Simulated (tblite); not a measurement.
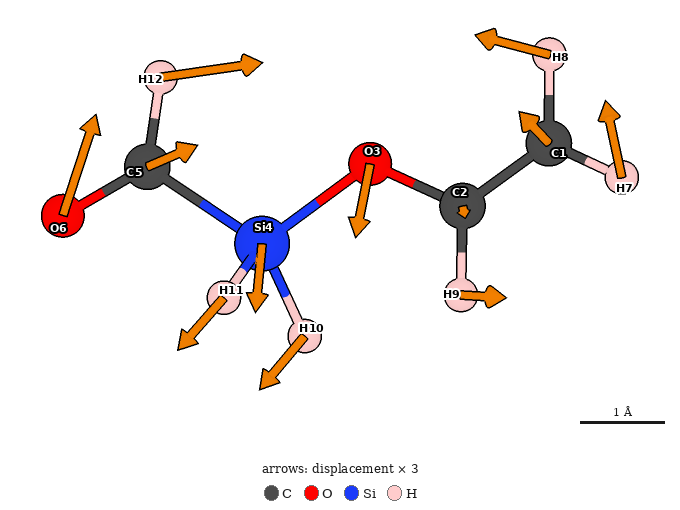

A relaxation of C₃H₆O₂Si. The starting structure is drawn; orange arrows show the displacements, 3 times their true length. The two geometries are superimposed by the best rigid fit.

The picture is a ball-and-stick view, seen from a free direction.

Theory: GFN2-xTB geometry optimisation, gas phase in tblite. 

**Describe the change and its energy.**

H12 moves most after the best rigid fit: 0.45 Å. By element the largest moves are H 0.45 Å, O 0.43 Å, Si 0.29 Å, C 0.24 Å. Near-neighbour distances that change, for instance: Si4–C5 1.868 → 1.910 Å, Si4–H10 1.505 → 1.463 Å, O3–Si4 1.659 → 1.623 Å, Si4–H11 1.489 → 1.463 Å. Bond angles that change, for instance: O3–Si4–C5 113.3° → 100.0°, C2–O3–Si4 121.5° → 132.5°, O3–Si4–H10 106.9° → 112.1°. After 47 geometry steps the energy has fallen by 5.31 kcal/mol.

The GFN2-xTB geometry optimisation behind this (12 atoms in its input) took 0.24 s on one thread of Arm Neoverse V1, with a peak memory of 0.18 GiB. The host was shared with other jobs, which can slow a run.
